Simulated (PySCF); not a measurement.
## Electronic structure of C$_{5}$H$_{10}$O (SMILES C=COC(C)C) in real space

```xyz
16

C     2.2373   -0.6765    0.4482
C     1.4527    0.1148    1.1901
O     0.2419    0.6154    0.9060
C    -0.3810    0.2853   -0.3303
C    -1.3930    1.3788   -0.6010
C    -1.0107   -1.0956   -0.2587
H     1.9617   -1.0538   -0.5376
H     3.2110   -0.9644    0.8454
H     1.7755    0.4581    2.1786
H     0.3891    0.3040   -1.1241
H    -2.1488    1.4045    0.1988
H    -0.8997    2.3605   -0.6396
H    -1.9042    1.2044   -1.5589
H    -1.4951   -1.3484   -1.2138
H    -0.2625   -1.8692   -0.0369
H    -1.7743   -1.1179    0.5338
```

Geometry: PBE0-D3(BJ)/def2-SVP.

The calculation used CAM-B3LYP/def2-SVPD, SCF density, gas phase in PySCF.

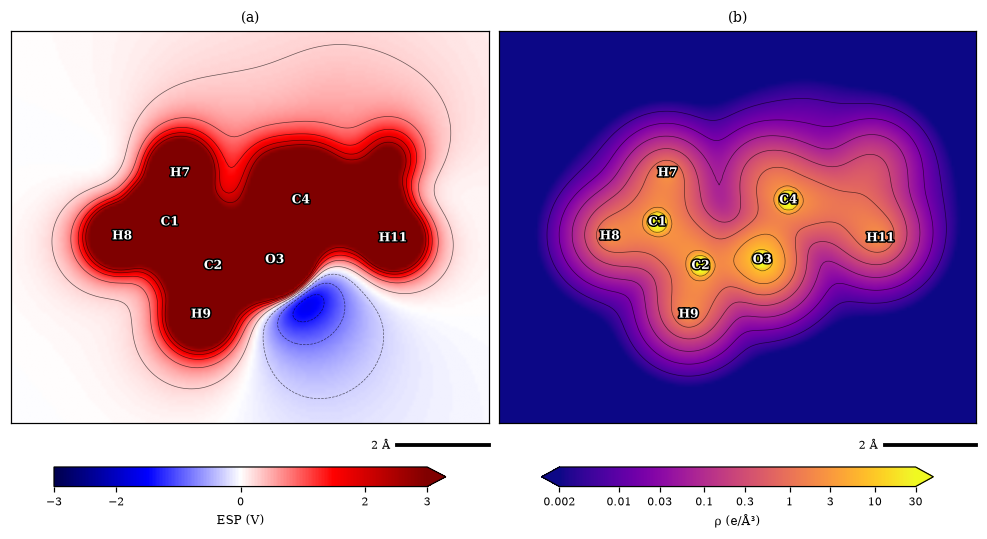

Figure 1. (a) electrostatic potential; (b) electron density on the plane of atoms C1, C2 and H9.

Question: What does the map show?

Answer:
- Atoms in the plane: C, O and H.
- C–C (1.34 Å): the density is about 2.3 e/Å³ at the midpoint.
- C–O (1.34 Å): the density is about 2.4 e/Å³ at the midpoint.
- C–H (1.09 Å): ρ is about 1.9 e/Å³ halfway.
- C–O (1.42 Å): ρ is about 2 e/Å³ halfway, with its minimum of 1.7 e/Å³ about 0.5 Å from C.
- In this plane, outside the dense part of the molecule, the potential is most negative (−1.6 V) near O3.

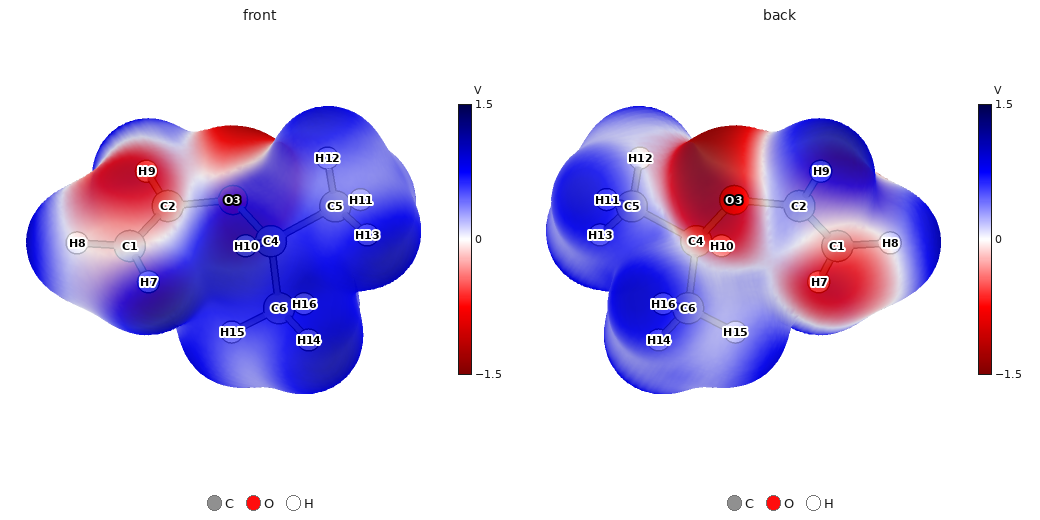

Figure 2. The molecular electrostatic potential painted on the density surface at 0.004 e/bohr³, seen from the front and from behind; red is negative and blue positive.

Question: Which sites attract a positive test charge, and which a negative one?

Answer: A positive charge is drawn to the negative regions and a negative charge to the positive ones. The most negative region (about −1.4 V, or −32 kcal/mol for a unit charge) lies over O3, the most positive (about +1.2 V, or +28 kcal/mol for a unit charge) over H7 and H9. O3 is a likely acceptor of a hydrogen bond.

Question: What dipole moment does the calculation give?

Answer: Its dipole moment is 1.10 D.

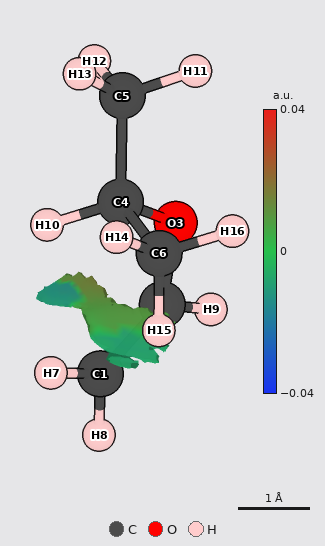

Figure 3. Non-covalent interaction (NCI) plot: the surface where the reduced density gradient is 0.5, for densities under 0.05 a.u., coloured by sign(λ₂)ρ; seen at an oblique angle.

Question: What holds or crowds the atoms apart from the covalent bonds?

Answer: Between H10 and C4 on one side and C1 and H7 on the other: a weak contact, attractive (blue-green) on one side and crowded (olive to red) on the other.

Run time: the TDDFT CAM-B3LYP/def2-SVPD run behind this (16 atoms in its input) took 46 s on one thread (processor not recorded).
